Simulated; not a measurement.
AlH$_{2}$F: molecular dynamics (part 1 of 4)

AlH$_{2}$F, computed with RKS PBE0/def2-SVP.

It belongs to a series of runs on one base structure; here: dynamics from the highest image of the converged band. Figures and captions count atoms from 1; the log counts them from 0 in places.

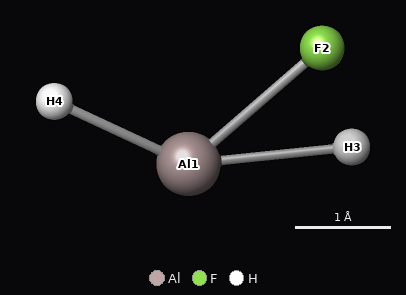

Fig. 1: The structure as given in the input (ball-and-stick view, seen at a tilt; atoms are numbered from 1 in the order of the input). Sticks mark near contacts. Bond lengths as drawn: Al–F 1.91 Å and Al–H 1.62 to 1.73 Å.

## The input
```yaml
crystal:
  periodic: [false, false, false]
  atoms:
    - { symbol: Al, position_ang: [0.244181, 0.0, -0.446148] }
    - { symbol: F, position_ang: [0.982517, 0.0, 1.31728] }
    - { symbol: H, position_ang: [1.753943, 0.0, 0.398515] }
    - { symbol: H, position_ang: [-1.368541, 0.0, -0.338847] }
basis:
  gaussian: { orbitals: def2-SVP }
hamiltonian:
  xc: pbe0
md:
  timestep: 0.5
  n_steps: 200
  ensemble: nve
  temperature: 300.0
  initial_velocities: maxwell_boltzmann
  seed: 8793
```

Launched with:
```bash
dft run input.yaml --threads 1 --pin off --max-ram 2048MiB --backend cpu --events-out ev --progress --plain --runs-dir out
```

## What the program printed
```
Engine: dft, x86_64-unknown-linux-gnu
Functional definition: PBE0
  parameter a = 0.25
  parameter kappa = 0.804
  parameter beta = 0.06672455060314922
  exchange = (1 - a)*pbe_x(kappa = kappa, mu = beta*pi^2/3) + a*exact_x
  correlation = pbe_c(beta = beta)
424 factors; integrals over basis functions are off by at most 3.8e-4 eV
mean field evaluation 1: about -9332.5307 eV, gradient 3.0e1 eV
mean field evaluation 2: about -9325.9895 eV, gradient 6.9e1 eV
mean field evaluation 4: about -9334.3020 eV, gradient 7.9e-1 eV
mean field evaluation 8: about -9334.3057 eV, gradient 5.2e-3 eV
mean field -9334.30570784 eV, -343.0294077435 hartree, gradient 3.4e-5 eV, S^2 0.000000; 0 other end points of the search recorded, 0 dependent functions left out
the calculation of the forces begins
reference -9334.30573269 eV, -343.0294086565 hartree; 12, 12 occupied and 30, 30 virtual orbitals, 424 factors
md step     0: t =     0.00 fs  T =   300.0 K  F+E_penalty+E_count = -9334.30570784 eV  E_kin = 0.077556 eV  conserved = -9334.22815184 eV  (23 SCF iters)
these checks for a lower state are left out or cut short: starts, cluster_reference, orbital_swaps, neighbouring_geometries, increment
424 factors; integrals over basis functions are off by at most 3.8e-4 eV
mean field evaluation 16: about -9334.3031 eV, gradient 9.3e-4 eV
mean field -9334.30461284 eV, -343.0293675029 hartree, gradient 1.3e-5 eV, S^2 0.000000; 0 other end points of the search recorded, 0 dependent functions left out
the calculation of the forces begins
reference -9334.30463766 eV, -343.0293684152 hartree; 12, 12 occupied and 30, 30 virtual orbitals, 424 factors
md step     1: t =     0.50 fs  T =   295.8 K  F+E_penalty+E_count = -9334.30461284 eV  E_kin = 0.076470 eV  conserved = -9334.22814308 eV  (23 SCF iters)
[... from here on the SCF iterations and repeated set-up lines of each step are left out, up to the last step ...]
md step     2: t =     1.00 fs  T =   284.4 K  F+E_penalty+E_count = -9334.30165862 eV  E_kin = 0.073535 eV  conserved = -9334.22812411 eV  (23 SCF iters)
md step     3: t =     1.50 fs  T =   267.1 K  F+E_penalty+E_count = -9334.29713691 eV  E_kin = 0.069039 eV  conserved = -9334.22809748 eV  (23 SCF iters)
md step     4: t =     2.00 fs  T =   245.2 K  F+E_penalty+E_count = -9334.29146220 eV  E_kin = 0.063396 eV  conserved = -9334.22806635 eV  (23 SCF iters)
md step     5: t =     2.50 fs  T =   220.8 K  F+E_penalty+E_count = -9334.28512410 eV  E_kin = 0.057090 eV  conserved = -9334.22803366 eV  (23 SCF iters)
md step     6: t =     3.00 fs  T =   195.9 K  F+E_penalty+E_count = -9334.27863992 eV  E_kin = 0.050638 eV  conserved = -9334.22800219 eV  (23 SCF iters)
md step     7: t =     3.50 fs  T =   172.3 K  F+E_penalty+E_count = -9334.27250991 eV  E_kin = 0.044536 eV  conserved = -9334.22797430 eV  (21 SCF iters)
md step     8: t =     4.00 fs  T =   151.7 K  F+E_penalty+E_count = -9334.26717888 eV  E_kin = 0.039227 eV  conserved = -9334.22795186 eV  (21 SCF iters)
md step     9: t =     4.50 fs  T =   135.7 K  F+E_penalty+E_count = -9334.26300539 eV  E_kin = 0.035069 eV  conserved = -9334.22793625 eV  (21 SCF iters)
md step    10: t =     5.00 fs  T =   125.0 K  F+E_penalty+E_count = -9334.26023923 eV  E_kin = 0.032311 eV  conserved = -9334.22792835 eV  (21 SCF iters)
md step    11: t =     5.50 fs  T =   120.2 K  F+E_penalty+E_count = -9334.25900702 eV  E_kin = 0.031079 eV  conserved = -9334.22792852 eV  (21 SCF iters)
md step    12: t =     6.00 fs  T =   121.3 K  F+E_penalty+E_count = -9334.25930583 eV  E_kin = 0.031369 eV  conserved = -9334.22793671 eV  (21 SCF iters)
md step    13: t =     6.50 fs  T =   127.9 K  F+E_penalty+E_count = -9334.26100435 eV  E_kin = 0.033052 eV  conserved = -9334.22795240 eV  (21 SCF iters)
md step    14: t =     7.00 fs  T =   138.8 K  F+E_penalty+E_count = -9334.26385177 eV  E_kin = 0.035877 eV  conserved = -9334.22797462 eV  (23 SCF iters)
md step    15: t =     7.50 fs  T =   152.8 K  F+E_penalty+E_count = -9334.26749419 eV  E_kin = 0.039492 eV  conserved = -9334.22800193 eV  (23 SCF iters)
md step    16: t =     8.00 fs  T =   168.1 K  F+E_penalty+E_count = -9334.27149888 eV  E_kin = 0.043466 eV  conserved = -9334.22803241 eV  (23 SCF iters)
md step    17: t =     8.50 fs  T =   183.1 K  F+E_penalty+E_count = -9334.27538627 eV  E_kin = 0.047323 eV  conserved = -9334.22806365 eV  (23 SCF iters)
md step    18: t =     9.00 fs  T =   195.6 K  F+E_penalty+E_count = -9334.27866910 eV  E_kin = 0.050576 eV  conserved = -9334.22809289 eV  (23 SCF iters)
md step    19: t =     9.50 fs  T =   204.2 K  F+E_penalty+E_count = -9334.28089747 eV  E_kin = 0.052780 eV  conserved = -9334.22811710 eV  (23 SCF iters)
md step    20: t =    10.00 fs  T =   207.2 K  F+E_penalty+E_count = -9334.28170708 eV  E_kin = 0.053574 eV  conserved = -9334.22813328 eV  (23 SCF iters)
md step    21: t =    10.50 fs  T =   204.0 K  F+E_penalty+E_count = -9334.28086628 eV  E_kin = 0.052728 eV  conserved = -9334.22813859 eV  (22 SCF iters)
md step    22: t =    11.00 fs  T =   194.1 K  F+E_penalty+E_count = -9334.27831780 eV  E_kin = 0.050186 eV  conserved = -9334.22813159 eV  (22 SCF iters)
md step    23: t =    11.50 fs  T =   178.3 K  F+E_penalty+E_count = -9334.27420547 eV  E_kin = 0.046094 eV  conserved = -9334.22811143 eV  (22 SCF iters)
md step    24: t =    12.00 fs  T =   157.8 K  F+E_penalty+E_count = -9334.26888333 eV  E_kin = 0.040804 eV  conserved = -9334.22807901 eV  (22 SCF iters)
md step    25: t =    12.50 fs  T =   134.9 K  F+E_penalty+E_count = -9334.26289923 eV  E_kin = 0.034862 eV  conserved = -9334.22803697 eV  (22 SCF iters)
md step    26: t =    13.00 fs  T =   112.0 K  F+E_penalty+E_count = -9334.25695184 eV  E_kin = 0.028962 eV  conserved = -9334.22798957 eV  (22 SCF iters)
md step    27: t =    13.50 fs  T =    92.4 K  F+E_penalty+E_count = -9334.25182244 eV  E_kin = 0.023880 eV  conserved = -9334.22794211 eV  (21 SCF iters)
md step    28: t =    14.00 fs  T =    78.9 K  F+E_penalty+E_count = -9334.24828925 eV  E_kin = 0.020389 eV  conserved = -9334.22790047 eV  (21 SCF iters)
md step    29: t =    14.50 fs  T =    74.1 K  F+E_penalty+E_count = -9334.24703439 eV  E_kin = 0.019164 eV  conserved = -9334.22787006 eV  (22 SCF iters)
md step    30: t =    15.00 fs  T =    80.1 K  F+E_penalty+E_count = -9334.24855795 eV  E_kin = 0.020703 eV  conserved = -9334.22785496 eV  (22 SCF iters)
md step    31: t =    15.50 fs  T =    97.7 K  F+E_penalty+E_count = -9334.25311294 eV  E_kin = 0.025256 eV  conserved = -9334.22785725 eV  (22 SCF iters)
md step    32: t =    16.00 fs  T =   126.9 K  F+E_penalty+E_count = -9334.26067237 eV  E_kin = 0.032796 eV  conserved = -9334.22787649 eV  (22 SCF iters)
md step    33: t =    16.50 fs  T =   166.4 K  F+E_penalty+E_count = -9334.27093569 eV  E_kin = 0.043026 eV  conserved = -9334.22790972 eV  (22 SCF iters)
md step    34: t =    17.00 fs  T =   214.4 K  F+E_penalty+E_count = -9334.28337526 eV  E_kin = 0.055423 eV  conserved = -9334.22795194 eV  (22 SCF iters)
md step    35: t =    17.50 fs  T =   268.1 K  F+E_penalty+E_count = -9334.29731685 eV  E_kin = 0.069320 eV  conserved = -9334.22799653 eV  (22 SCF iters)
md step    36: t =    18.00 fs  T =   325.0 K  F+E_penalty+E_count = -9334.31204339 eV  E_kin = 0.084007 eV  conserved = -9334.22803682 eV  (22 SCF iters)
md step    37: t =    18.50 fs  T =   382.3 K  F+E_penalty+E_count = -9334.32690446 eV  E_kin = 0.098838 eV  conserved = -9334.22806653 eV  (22 SCF iters)
md step    38: t =    19.00 fs  T =   438.4 K  F+E_penalty+E_count = -9334.34141595 eV  E_kin = 0.113335 eV  conserved = -9334.22808122 eV  (22 SCF iters)
md step    39: t =    19.50 fs  T =   492.2 K  F+E_penalty+E_count = -9334.35533219 eV  E_kin = 0.127253 eV  conserved = -9334.22807889 eV  (22 SCF iters)
md step    40: t =    20.00 fs  T =   543.9 K  F+E_penalty+E_count = -9334.36867931 eV  E_kin = 0.140619 eV  conserved = -9334.22806040 eV  (22 SCF iters)
md step    41: t =    20.50 fs  T =   594.6 K  F+E_penalty+E_count = -9334.38174283 eV  E_kin = 0.153713 eV  conserved = -9334.22802958 eV  (23 SCF iters)
md step    42: t =    21.00 fs  T =   646.0 K  F+E_penalty+E_count = -9334.39500799 eV  E_kin = 0.167015 eV  conserved = -9334.22799311 eV  (22 SCF iters)
md step    43: t =    21.50 fs  T =   700.5 K  F+E_penalty+E_count = -9334.40905509 eV  E_kin = 0.181095 eV  conserved = -9334.22795999 eV  (22 SCF iters)
md step    44: t =    22.00 fs  T =   760.0 K  F+E_penalty+E_count = -9334.42441706 eV  E_kin = 0.196476 eV  conserved = -9334.22794107 eV  (22 SCF iters)
md step    45: t =    22.50 fs  T =   825.7 K  F+E_penalty+E_count = -9334.44141127 eV  E_kin = 0.213464 eV  conserved = -9334.22794739 eV  (22 SCF iters)
md step    46: t =    23.00 fs  T =   897.4 K  F+E_penalty+E_count = -9334.45997177 eV  E_kin = 0.231985 eV  conserved = -9334.22798723 eV  (22 SCF iters)
md step    47: t =    23.50 fs  T =   972.7 K  F+E_penalty+E_count = -9334.47952866 eV  E_kin = 0.251468 eV  conserved = -9334.22806113 eV  (22 SCF iters)
md step    48: t =    24.00 fs  T =  1047.7 K  F+E_penalty+E_count = -9334.49901018 eV  E_kin = 0.270854 eV  conserved = -9334.22815596 eV  (22 SCF iters)
md step    49: t =    24.50 fs  T =  1117.2 K  F+E_penalty+E_count = -9334.51705572 eV  E_kin = 0.288815 eV  conserved = -9334.22824059 eV  (22 SCF iters)
md step    50: t =    25.00 fs  T =  1176.8 K  F+E_penalty+E_count = -9334.53248820 eV  E_kin = 0.304217 eV  conserved = -9334.22827165 eV  (22 SCF iters)
md step    51: t =    25.50 fs  T =  1225.2 K  F+E_penalty+E_count = -9334.54494618 eV  E_kin = 0.316731 eV  conserved = -9334.22821565 eV  (22 SCF iters)
md step    52: t =    26.00 fs  T =  1265.9 K  F+E_penalty+E_count = -9334.55534511 eV  E_kin = 0.327264 eV  conserved = -9334.22808111 eV  (22 SCF iters)
md step    53: t =    26.50 fs  T =  1306.5 K  F+E_penalty+E_count = -9334.56570514 eV  E_kin = 0.337769 eV  conserved = -9334.22793617 eV  (22 SCF iters)
md step    54: t =    27.00 fs  T =  1354.8 K  F+E_penalty+E_count = -9334.57813293 eV  E_kin = 0.350255 eV  conserved = -9334.22787783 eV  (22 SCF iters)
md step    55: t =    27.50 fs  T =  1413.7 K  F+E_penalty+E_count = -9334.59343060 eV  E_kin = 0.365470 eV  conserved = -9334.22796062 eV  (22 SCF iters)
md step    56: t =    28.00 fs  T =  1478.4 K  F+E_penalty+E_count = -9334.61034755 eV  E_kin = 0.382201 eV  conserved = -9334.22814653 eV  (22 SCF iters)
md step    57: t =    28.50 fs  T =  1538.9 K  F+E_penalty+E_count = -9334.62616515 eV  E_kin = 0.397835 eV  conserved = -9334.22833024 eV  (22 SCF iters)
md step    58: t =    29.00 fs  T =  1585.3 K  F+E_penalty+E_count = -9334.63825013 eV  E_kin = 0.409835 eV  conserved = -9334.22841487 eV  (22 SCF iters)
md step    59: t =    29.50 fs  T =  1613.5 K  F+E_penalty+E_count = -9334.64549102 eV  E_kin = 0.417123 eV  conserved = -9334.22836850 eV  (22 SCF iters)
md step    60: t =    30.00 fs  T =  1626.8 K  F+E_penalty+E_count = -9334.64878652 eV  E_kin = 0.420562 eV  conserved = -9334.22822494 eV  (22 SCF iters)
md step    61: t =    30.50 fs  T =  1634.2 K  F+E_penalty+E_count = -9334.65053061 eV  E_kin = 0.422479 eV  conserved = -9334.22805198 eV  (22 SCF iters)
md step    62: t =    31.00 fs  T =  1646.4 K  F+E_penalty+E_count = -9334.65355387 eV  E_kin = 0.425636 eV  conserved = -9334.22791821 eV  (21 SCF iters)
md step    63: t =    31.50 fs  T =  1671.7 K  F+E_penalty+E_count = -9334.66003019 eV  E_kin = 0.432157 eV  conserved = -9334.22787352 eV  (22 SCF iters)
md step    64: t =    32.00 fs  T =  1712.6 K  F+E_penalty+E_count = -9334.67067353 eV  E_kin = 0.442734 eV  conserved = -9334.22793988 eV  (22 SCF iters)
md step    65: t =    32.50 fs  T =  1765.0 K  F+E_penalty+E_count = -9334.68439507 eV  E_kin = 0.456291 eV  conserved = -9334.22810415 eV  (22 SCF iters)
md step    66: t =    33.00 fs  T =  1818.9 K  F+E_penalty+E_count = -9334.69853876 eV  E_kin = 0.470227 eV  conserved = -9334.22831174 eV  (22 SCF iters)
md step    67: t =    33.50 fs  T =  1861.8 K  F+E_penalty+E_count = -9334.70977617 eV  E_kin = 0.481305 eV  conserved = -9334.22847093 eV  (21 SCF iters)
md step    68: t =    34.00 fs  T =  1884.1 K  F+E_penalty+E_count = -9334.71555754 eV  E_kin = 0.487074 eV  conserved = -9334.22848324 eV  (21 SCF iters)
md step    69: t =    34.50 fs  T =  1884.9 K  F+E_penalty+E_count = -9334.71560210 eV  E_kin = 0.487293 eV  conserved = -9334.22830907 eV  (22 SCF iters)
md step    70: t =    35.00 fs  T =  1873.8 K  F+E_penalty+E_count = -9334.71244356 eV  E_kin = 0.484414 eV  conserved = -9334.22802917 eV  (22 SCF iters)
md step    71: t =    35.50 fs  T =  1865.8 K  F+E_penalty+E_count = -9334.71017471 eV  E_kin = 0.482349 eV  conserved = -9334.22782581 eV  (21 SCF iters)
md step    72: t =    36.00 fs  T =  1871.8 K  F+E_penalty+E_count = -9334.71175823 eV  E_kin = 0.483908 eV  conserved = -9334.22785002 eV  (22 SCF iters)
md step    73: t =    36.50 fs  T =  1890.6 K  F+E_penalty+E_count = -9334.71684163 eV  E_kin = 0.488756 eV  conserved = -9334.22808595 eV  (22 SCF iters)
md step    74: t =    37.00 fs  T =  1909.4 K  F+E_penalty+E_count = -9334.72199053 eV  E_kin = 0.493627 eV  conserved = -9334.22836388 eV  (22 SCF iters)
md step    75: t =    37.50 fs  T =  1913.4 K  F+E_penalty+E_count = -9334.72315653 eV  E_kin = 0.494649 eV  conserved = -9334.22850719 eV  (22 SCF iters)
md step    76: t =    38.00 fs  T =  1894.8 K  F+E_penalty+E_count = -9334.71829662 eV  E_kin = 0.489843 eV  conserved = -9334.22845411 eV  (22 SCF iters)
md step    77: t =    38.50 fs  T =  1857.1 K  F+E_penalty+E_count = -9334.70835165 eV  E_kin = 0.480091 eV  conserved = -9334.22826111 eV  (22 SCF iters)
md step    78: t =    39.00 fs  T =  1811.8 K  F+E_penalty+E_count = -9334.69643119 eV  E_kin = 0.468394 eV  conserved = -9334.22803690 eV  (22 SCF iters)
md step    79: t =    39.50 fs  T =  1772.6 K  F+E_penalty+E_count = -9334.68613959 eV  E_kin = 0.458259 eV  conserved = -9334.22788039 eV  (21 SCF iters)
md step    80: t =    40.00 fs  T =  1749.0 K  F+E_penalty+E_count = -9334.68000090 eV  E_kin = 0.452150 eV  conserved = -9334.22785087 eV  (22 SCF iters)
md step    81: t =    40.50 fs  T =  1742.7 K  F+E_penalty+E_count = -9334.67849446 eV  E_kin = 0.450535 eV  conserved = -9334.22795988 eV  (22 SCF iters)
md step    82: t =    41.00 fs  T =  1747.3 K  F+E_penalty+E_count = -9334.67987078 eV  E_kin = 0.451701 eV  conserved = -9334.22816941 eV  (22 SCF iters)
md step    83: t =    41.50 fs  T =  1749.9 K  F+E_penalty+E_count = -9334.68078656 eV  E_kin = 0.452393 eV  conserved = -9334.22839312 eV  (22 SCF iters)
md step    84: t =    42.00 fs  T =  1737.6 K  F+E_penalty+E_count = -9334.67770532 eV  E_kin = 0.449191 eV  conserved = -9334.22851387 eV  (22 SCF iters)
md step    85: t =    42.50 fs  T =  1703.1 K  F+E_penalty+E_count = -9334.66872998 eV  E_kin = 0.440293 eV  conserved = -9334.22843683 eV  (22 SCF iters)
md step    86: t =    43.00 fs  T =  1651.1 K  F+E_penalty+E_count = -9334.65501160 eV  E_kin = 0.426842 eV  conserved = -9334.22816995 eV  (22 SCF iters)
md step    87: t =    43.50 fs  T =  1596.3 K  F+E_penalty+E_count = -9334.64054719 eV  E_kin = 0.412682 eV  conserved = -9334.22786565 eV  (22 SCF iters)
md step    88: t =    44.00 fs  T =  1555.5 K  F+E_penalty+E_count = -9334.62985603 eV  E_kin = 0.402120 eV  conserved = -9334.22773647 eV  (22 SCF iters)
md step    89: t =    44.50 fs  T =  1535.5 K  F+E_penalty+E_count = -9334.62484762 eV  E_kin = 0.396970 eV  conserved = -9334.22787738 eV  (22 SCF iters)
md step    90: t =    45.00 fs  T =  1528.9 K  F+E_penalty+E_count = -9334.62343855 eV  E_kin = 0.395263 eV  conserved = -9334.22817583 eV  (22 SCF iters)
md step    91: t =    45.50 fs  T =  1519.3 K  F+E_penalty+E_count = -9334.62118425 eV  E_kin = 0.392767 eV  conserved = -9334.22841752 eV  (22 SCF iters)
md step    92: t =    46.00 fs  T =  1493.0 K  F+E_penalty+E_count = -9334.61443978 eV  E_kin = 0.385978 eV  conserved = -9334.22846226 eV  (22 SCF iters)
md step    93: t =    46.50 fs  T =  1447.5 K  F+E_penalty+E_count = -9334.60251060 eV  E_kin = 0.374195 eV  conserved = -9334.22831566 eV  (22 SCF iters)
md step    94: t =    47.00 fs  T =  1390.9 K  F+E_penalty+E_count = -9334.58765415 eV  E_kin = 0.359575 eV  conserved = -9334.22807958 eV  (22 SCF iters)
md step    95: t =    47.50 fs  T =  1337.2 K  F+E_penalty+E_count = -9334.57356105 eV  E_kin = 0.345689 eV  conserved = -9334.22787197 eV  (21 SCF iters)
md step    96: t =    48.00 fs  T =  1298.7 K  F+E_penalty+E_count = -9334.56350757 eV  E_kin = 0.335730 eV  conserved = -9334.22777718 eV  (21 SCF iters)
md step    97: t =    48.50 fs  T =  1281.0 K  F+E_penalty+E_count = -9334.55899242 eV  E_kin = 0.331163 eV  conserved = -9334.22782955 eV  (21 SCF iters)
md step    98: t =    49.00 fs  T =  1281.0 K  F+E_penalty+E_count = -9334.55917265 eV  E_kin = 0.331161 eV  conserved = -9334.22801122 eV  (21 SCF iters)
md step    99: t =    49.50 fs  T =  1287.8 K  F+E_penalty+E_count = -9334.56116652 eV  E_kin = 0.332915 eV  conserved = -9334.22825173 eV  (22 SCF iters)
md step   100: t =    50.00 fs  T =  1287.2 K  F+E_penalty+E_count = -9334.56121047 eV  E_kin = 0.332774 eV  conserved = -9334.22843693 eV  (22 SCF iters)
md step   101: t =    50.50 fs  T =  1268.9 K  F+E_penalty+E_count = -9334.55647244 eV  E_kin = 0.328025 eV  conserved = -9334.22844776 eV  (22 SCF iters)
md step   102: t =    51.00 fs  T =  1232.5 K  F+E_penalty+E_count = -9334.54685718 eV  E_kin = 0.318618 eV  conserved = -9334.22823896 eV  (22 SCF iters)
md step   103: t =    51.50 fs  T =  1190.2 K  F+E_penalty+E_count = -9334.53560170 eV  E_kin = 0.307689 eV  conserved = -9334.22791263 eV  (22 SCF iters)
md step   104: t =    52.00 fs  T =  1160.3 K  F+E_penalty+E_count = -9334.52764892 eV  E_kin = 0.299961 eV  conserved = -9334.22768811 eV  (22 SCF iters)
md step   105: t =    52.50 fs  T =  1155.2 K  F+E_penalty+E_count = -9334.52636362 eV  E_kin = 0.298630 eV  conserved = -9334.22773405 eV  (22 SCF iters)
md step   106: t =    53.00 fs  T =  1172.2 K  F+E_penalty+E_count = -9334.53106117 eV  E_kin = 0.303050 eV  conserved = -9334.22801145 eV  (22 SCF iters)
md step   107: t =    53.50 fs  T =  1196.3 K  F+E_penalty+E_count = -9334.53757222 eV  E_kin = 0.309261 eV  conserved = -9334.22831145 eV  (22 SCF iters)
md step   108: t =    54.00 fs  T =  1210.2 K  F+E_penalty+E_count = -9334.54131498 eV  E_kin = 0.312873 eV  conserved = -9334.22844156 eV  (22 SCF iters)
md step   109: t =    54.50 fs  T =  1206.3 K  F+E_penalty+E_count = -9334.54021468 eV  E_kin = 0.311860 eV  conserved = -9334.22835455 eV  (22 SCF iters)
```

Cost: the PBE0/def2-SVP dynamics run behind this (4 atoms in its input) needed 1.8 min of wall time on one thread of Intel Xeon at 2.6 GHz (Ice Lake), with a peak memory of 0.1 GiB. The host was shared with other jobs. The program was a development build.
